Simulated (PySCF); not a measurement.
## Geometry relaxation of CAlClO₂

CAlClO₂, SMILES [Al][Cl].O=C=O, computed with PBE0-D3(BJ)/def2-SVPD geometry optimisation, gas phase (PySCF 2.14.0).

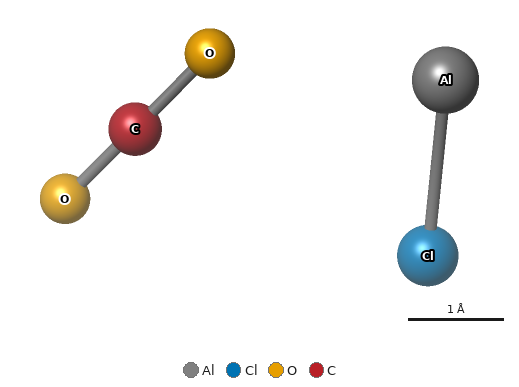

Fig. 1: The structure as given in the input (ball-and-stick view, seen at a tilt). Sticks mark near contacts.

**Input**
```
{"job": {"xc": "PBE0", "basis": "def2-SVPD", "d3": "d3bj", "grid": 2, "kind": "geom", "shake": 0.01}, "charge": 0, "multiplicity": 1, "parts": [{"atoms": "0-1", "charge": 0, "multiplicity": 1}, {"atoms": "2-4", "charge": 0, "multiplicity": 1}]}
Al    -0.489018     0.786228    -0.501399
Cl     0.586902    -0.610090     0.491111
O      0.508579     1.776048     3.530202
C      0.061401     2.030022     2.538291
O     -0.473096     2.254497     1.517893
```

The first line tells a small driver script what to run in PySCF; the rest is the geometry in Å.

Run as:
```bash
OMP_NUM_THREADS=1 python <driver script> task.json out
```

**What the program printed**
```
step   0  E = -890.45067825  max force = 0.078275
step   1  E = -890.46422223  max force = 0.012164
step   2  E = -890.46512150  max force = 0.005532
step   3  E = -890.46545284  max force = 0.000833
step   4  E = -890.46549315  max force = 0.000969
step   5  E = -890.46550674  max force = 0.000519
step   6  E = -890.46551737  max force = 0.000418
step   7  E = -890.46552342  max force = 0.000397
optimisation converged
```

**Trajectory as extended XYZ (Å, eV, eV/Å), 8 frames, from step=0 to step=7**
```
5
Properties=species:S:1:pos:R:3:forces:R:3 step=0 energy=-24230.39714
Al   -0.4890    0.7862   -0.5014   -1.6098   1.8073  -1.8486
Cl    0.5869   -0.6101    0.4911    1.5548  -1.9488   1.5327
O     0.5086    1.7760    3.5302    2.0768  -0.8758   3.9499
C     0.0614    2.0300    2.5383   -2.3959   0.7381  -4.0251
O    -0.4731    2.2545    1.5179    0.3741   0.2792   0.3911
5
Properties=species:S:1:pos:R:3:forces:R:3 step=1 energy=-24230.76569
Al   -0.5377    0.7769   -0.6527   -0.2901   0.2627  -0.4219
Cl    0.6053   -0.6348    0.5108    0.2746  -0.2976   0.3283
O     0.5535    1.7774    3.5974    0.3649  -0.2230   0.6255
C     0.0537    2.0283    2.5950   -0.2498   0.1657  -0.3438
O    -0.4650    2.3059    1.5914   -0.0996   0.0921  -0.1880
5
Properties=species:S:1:pos:R:3:forces:R:3 step=2 energy=-24230.79016
Al   -0.5439    0.7382   -0.7204   -0.1457   0.1314  -0.2094
Cl    0.6052   -0.6103    0.5399    0.1462  -0.1424   0.1785
O     0.5707    1.7500    3.6044    0.1356  -0.0992   0.2180
C     0.0548    2.0374    2.6146   -0.1720   0.1054  -0.2845
O    -0.4737    2.3456    1.6226    0.0359   0.0048   0.0975
5
Properties=species:S:1:pos:R:3:forces:R:3 step=3 energy=-24230.79918
Al   -0.5486    0.7039   -0.7736   -0.0218   0.0152  -0.0342
Cl    0.6098   -0.5853    0.5674    0.0272  -0.0130   0.0338
O     0.5862    1.7128    3.5977   -0.0205   0.0014  -0.0428
C     0.0532    2.0432    2.6266    0.0103  -0.0109   0.0025
O    -0.4876    2.3908    1.6559    0.0049   0.0073   0.0408
5
Properties=species:S:1:pos:R:3:forces:R:3 step=4 energy=-24230.80027
Al   -0.5498    0.6908   -0.7901    0.0121  -0.0144   0.0152
Cl    0.6137   -0.5728    0.5786   -0.0071   0.0210  -0.0085
O     0.5925    1.6925    3.5888   -0.0258   0.0093  -0.0498
C     0.0518    2.0435    2.6288    0.0313  -0.0249   0.0440
O    -0.4965    2.4118    1.6707   -0.0105   0.0091  -0.0009
5
Properties=species:S:1:pos:R:3:forces:R:3 step=5 energy=-24230.80064
Al   -0.5503    0.6841   -0.7958    0.0187  -0.0183   0.0267
Cl    0.6175   -0.5630    0.5856   -0.0146   0.0264  -0.0183
O     0.5962    1.6779    3.5798   -0.0094   0.0011  -0.0219
C     0.0503    2.0417    2.6279    0.0136  -0.0125   0.0214
O    -0.5038    2.4235    1.6785   -0.0084   0.0033  -0.0079
5
Properties=species:S:1:pos:R:3:forces:R:3 step=6 energy=-24230.80093
Al   -0.5506    0.6796   -0.7969    0.0132  -0.0107   0.0215
Cl    0.6229   -0.5512    0.5927   -0.0101   0.0184  -0.0143
O     0.5997    1.6621    3.5682    0.0084  -0.0080   0.0088
C     0.0480    2.0379    2.6248   -0.0084   0.0034  -0.0096
O    -0.5124    2.4321    1.6841   -0.0031  -0.0032  -0.0064
5
Properties=species:S:1:pos:R:3:forces:R:3 step=7 energy=-24230.80109
Al   -0.5512    0.6791   -0.7933    0.0012   0.0016   0.0066
Cl    0.6282   -0.5418    0.5971    0.0010   0.0043  -0.0026
O     0.6019    1.6515    3.5590    0.0127  -0.0088   0.0182
C     0.0457    2.0335    2.6208   -0.0152   0.0087  -0.0204
O    -0.5194    2.4339    1.6854    0.0003  -0.0058  -0.0017
```

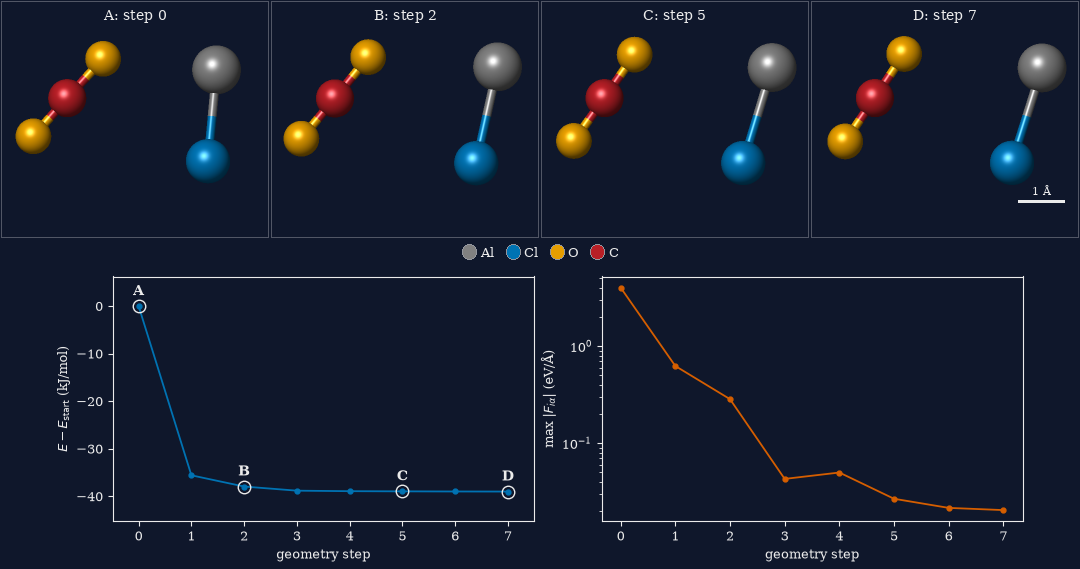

Fig. 2: Frames of the relaxation (ball-and-stick view, seen on its broad side) above the curves, on which the letters mark them (steps are counted from 0).

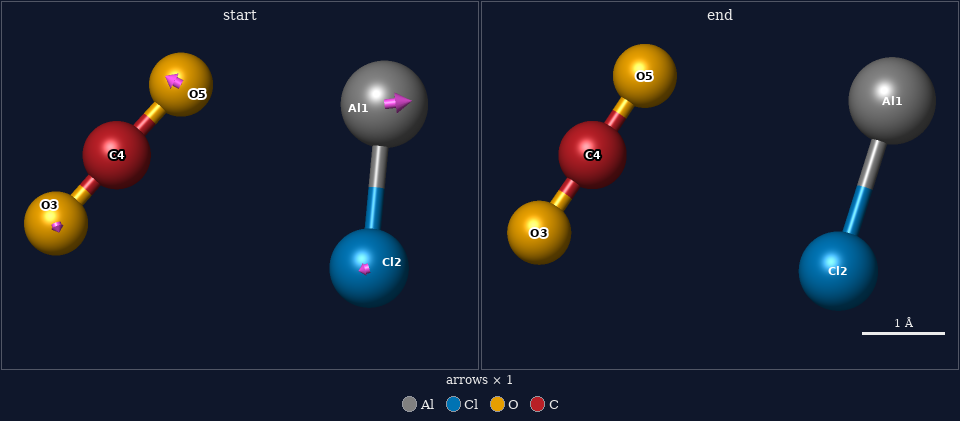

Fig. 3: Before (left) and after (right) the relaxation, at one scale (ball-and-stick view, seen on its broad side). The pink arrows give the displacements, at true length. The energy falls by 39.0 kJ/mol in 7 geometry steps. The largest force component goes from 4 to 0.02 eV/Å. Al1 moves most after the best rigid fit: 0.34 Å. Largest moves by element: Al 0.34 Å, O 0.22 Å, Cl 0.14 Å, C 0.06 Å. Distances before and after: Al1–Cl2 2.023 → 2.194 Å, O3–C4 1.117 → 1.156 Å, C4–O5 1.174 → 1.164 Å. Among the angles that change: O3–C4–O5 176.1° → 179.1°. (Atoms are counted from 1 in the order of the input.)

**Results in brief**

```csv
quantity,value
outcome,converged
total energy,−890.465523 hartree
dipole moment,1.79 D
point group,Cs
hardware,"1 CPU thread, shared host"
wall time,31 s
peak memory,0.51 GiB
```

Hardware: one thread of Arm Neoverse V2. The machine was shared with other jobs.
